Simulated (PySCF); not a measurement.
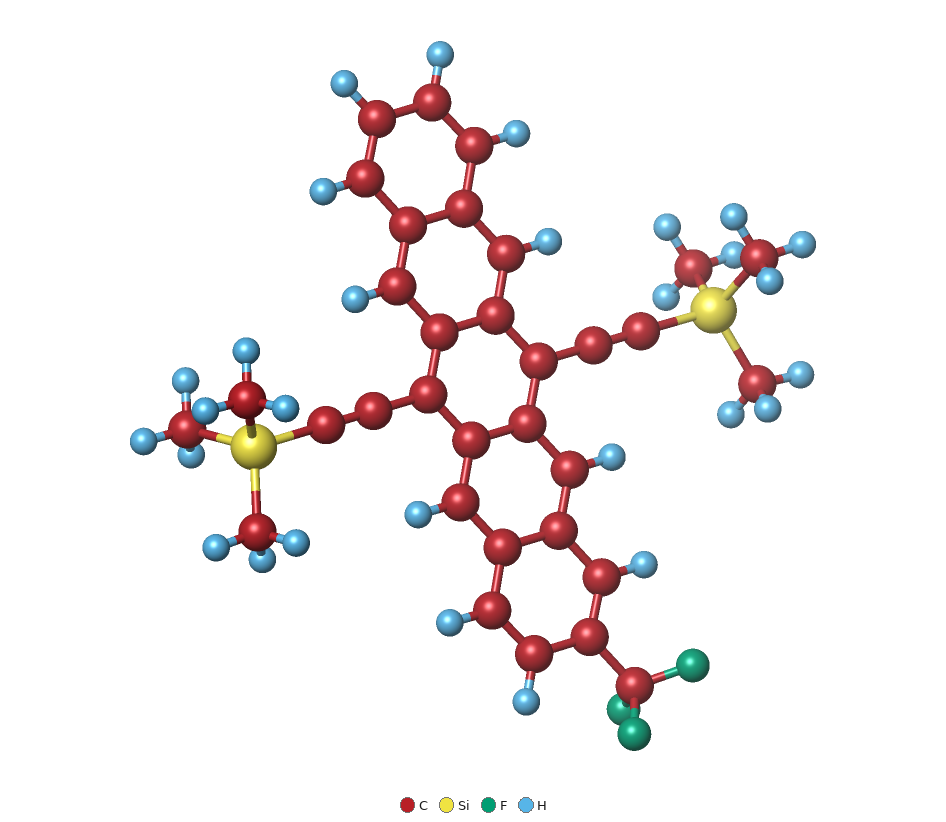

The computed structure is the end point of a GFN2-xTB optimisation. No frequency run is at hand to confirm it as a minimum. Level of theory: BHandHLYP/6-31G* in cyclohexane (IEF-PCM) (PySCF 2.14.0). Excitations: vertical, Tamm–Dancoff approximation.

**Give the dipole moment at this level.**

4.35 D.

**Estimate the lowest vertical singlet excitation.**

2.10 eV.

**Estimate the HOMO energy (Kohn–Sham orbital).**

−5.43 eV.

**Give the LUMO energy (Kohn–Sham orbital) at this level.**

−2.13 eV.

The geometry is semi-empirical. Around Si such bond lengths and angles can be off by a tenth of an ångström or more and by several degrees, and values that hang on the shape move with them.

Cost: the PySCF run behind this (67 atoms in its input) took 47 s on 4 threads of Intel Xeon 6975P-C, with a peak memory of 2.6 GiB. The host was shared, so the time is rough.
